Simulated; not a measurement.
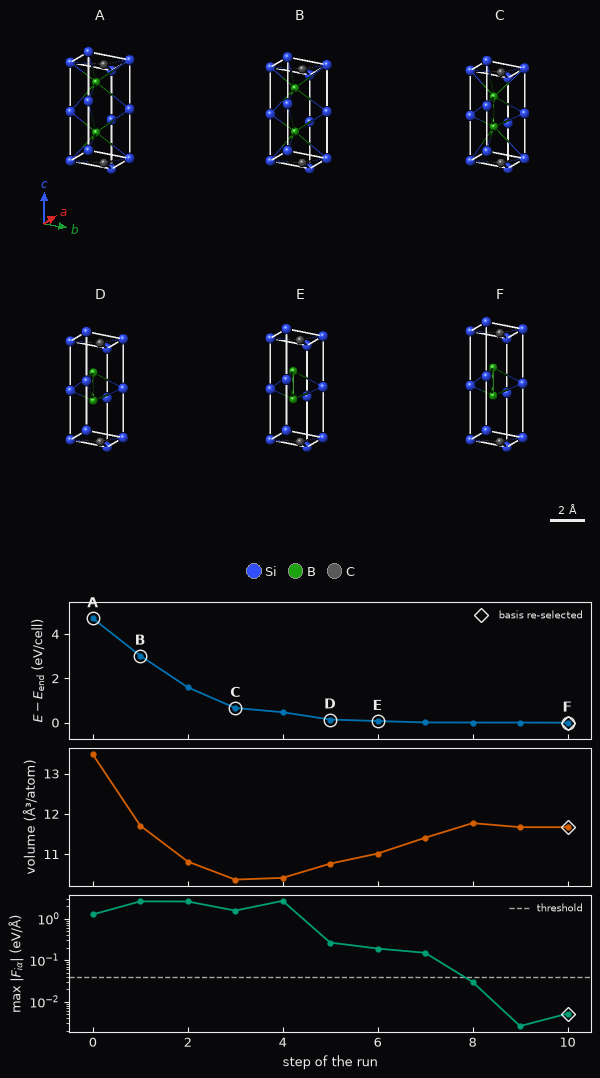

Frames of a relaxation of solid Si2B2C (a generated structure, set up in P-6m2) (coarse preliminary run), marked on the history of the run. A ball-and-stick model of the cell of the calculation, seen from a free direction.

Level of theory: DFT PBE, scalar-relativistic, plane waves, PAW.

The input:
```yaml
crystal:
  lattice:
    - [3.61327207, 0.0, 0.0]
    - [-1.80663604, 3.12918541, 0.0]
    - [0.0, 0.0, 5.96032587]
  atoms:
    - { symbol: Si, position: [0.0, 0.0, 0.5] }
    - { symbol: Si, position: [0.0, 0.0, 0.0] }
    - { symbol: B, position: [0.66666667, 0.33333333, 0.2437968] }
    - { symbol: B, position: [0.66666667, 0.33333333, 0.7562032] }
    - { symbol: C, position: [0.33333333, 0.66666667, 0.0] }
basis:
  ecutwfc: 420
kpoints:
  mp_grid: { grid: [6, 6, 4] }
hamiltonian:
  xc: pbe
scf:
  occupations: { method: gaussian, width: 0.1 }
  lower_state_search: "off"
output:
  forces: true
  stress: true
  eigenvalues: true
relax:
  adjacent_minimum: "off"
  f_tol: 0.04
  max_steps: 70
  cell: { stress_tol: 0.4 }
```

Command:
```bash
dft run input.yaml --threads 1 --pin off --max-ram 2560MiB --backend cpu --events-out ev --progress --plain --runs-dir out
```

Describe the path.

Answer. After 9 accepted moves (10 points after the start) the energy has fallen by 4.706 eV per cell of the calculation. The largest force component goes from 1.3 to 0.0052 eV/Å. The pressure goes from −22.71 to 0.14 GPa. At 1 point the geometry stayed and the basis and grid were re-selected for the new cell (energy shift of 4.1 meV per cell of the calculation at most each time). The largest moves relative to the cell, 0.84 Å, are those of B3 and B4. B3 goes along +c. C and Si stay in place. The drawn cell changes as follows: a = b 3.613 → 3.201 Å (−11.4 %), c 5.960 → 6.577 Å (+10.4 %); the volume changes by −13.4 %. Near-neighbour distances that change, for instance: B3–B4 3.054 → 1.694 Å, Si1–B3 2.585 → 2.033 Å, Si2–B3 2.542 → 3.062 Å, Si1–Si2 2.980 → 3.289 Å. New near contacts form: B3–B4 (3.05 → 1.69 Å). The space group stays P-6m2 (No. 187). The run took 31 s on 1 thread of Arm Neoverse V1, with other jobs on the host, peak memory 0.34 GiB. Energy changes below include the shifts from bases selected anew. From step 0 to 1: B atoms move most (0.14 Å), volume −13.1 %, energy −1.685 eV per cell of the calculation. From step 1 to 3: B atoms move most (0.36 Å), volume −11.4 %, energy −2.357 eV per cell of the calculation. From step 3 to 5: B atoms move most (0.14 Å), volume +3.8 %, energy −0.523 eV per cell of the calculation. From step 5 to 6: B atoms move most (0.03 Å), volume +2.3 %, energy −66.9 meV per cell of the calculation. From step 6 to 10: B atoms move most (0.06 Å), volume +5.9 %, energy −74.2 meV per cell of the calculation.

```json
{"step": "0", "E − E(0), meV/atom": "0.00", "largest force component, eV/Å": "1.2643", "pressure, GPa": "-22.71", "volume, Å³/atom": "13.478", "note": ""}
{"step": "1", "E − E(0), meV/atom": "-337.06", "largest force component, eV/Å": "2.6088", "pressure, GPa": "-18.50", "volume, Å³/atom": "11.711", "note": ""}
{"step": "2", "E − E(0), meV/atom": "-621.90", "largest force component, eV/Å": "2.5963", "pressure, GPa": "-11.28", "volume, Å³/atom": "10.819", "note": ""}
{"step": "3", "E − E(0), meV/atom": "-808.38", "largest force component, eV/Å": "1.5640", "pressure, GPa": "-2.50", "volume, Å³/atom": "10.371", "note": ""}
{"step": "4", "E − E(0), meV/atom": "-846.70", "largest force component, eV/Å": "2.6853", "pressure, GPa": "8.72", "volume, Å³/atom": "10.414", "note": ""}
{"step": "5", "E − E(0), meV/atom": "-912.93", "largest force component, eV/Å": "0.2660", "pressure, GPa": "1.88", "volume, Å³/atom": "10.767", "note": ""}
{"step": "6", "E − E(0), meV/atom": "-926.31", "largest force component, eV/Å": "0.1910", "pressure, GPa": "1.29", "volume, Å³/atom": "11.017", "note": ""}
{"step": "7", "E − E(0), meV/atom": "-939.05", "largest force component, eV/Å": "0.1507", "pressure, GPa": "1.63", "volume, Å³/atom": "11.409", "note": ""}
{"step": "8", "E − E(0), meV/atom": "-940.00", "largest force component, eV/Å": "0.0300", "pressure, GPa": "-0.82", "volume, Å³/atom": "11.772", "note": ""}
{"step": "9", "E − E(0), meV/atom": "-940.32", "largest force component, eV/Å": "0.0026", "pressure, GPa": "0.06", "volume, Å³/atom": "11.672", "note": ""}
{"step": "10", "E − E(0), meV/atom": "-941.15", "largest force component, eV/Å": "0.0052", "pressure, GPa": "0.14", "volume, Å³/atom": "11.672", "note": "same geometry, new basis"}
```
